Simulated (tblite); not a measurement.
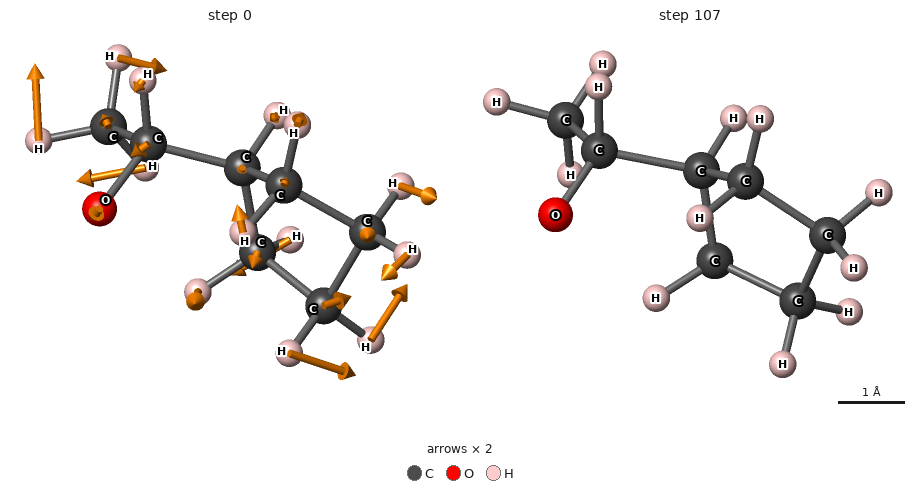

The structure of C$_{7}$H$_{13}$O (charge −1) before (left) and after (right) a relaxation, at one scale. The orange arrows give the displacements, 2 times their true length.

A ball-and-stick model, seen from a free direction.

The calculation used tblite 0.8.0, GFN2-xTB geometry optimisation, gas phase. 

**Describe what moved and what it gained.**

The energy falls by 16.3 kcal/mol in 107 geometry steps. The largest move after the best rigid fit is that of an H atom, 0.63 Å. By element the largest moves are H 0.63 Å, C 0.26 Å, O 0.17 Å. Near-neighbour distances that change, for instance: C–C 1.486 → 1.594 Å, C–O 1.380 → 1.301 Å, C–H 1.112 → 1.157 Å, C–C 1.551 → 1.577 Å. Bond angles that change, for instance: C–C–H 114.9° → 104.8°, H–C–H 115.3° → 107.8°, C–C–H 110.4° → 103.3°. Among other motions, torsion angles change about C–C by about 30°, C–C by about 30°, C–C by about 30°. The run took 1.3 s on 1 thread of Intel(R) Xeon(R) Platinum 8488C, on a shared host.
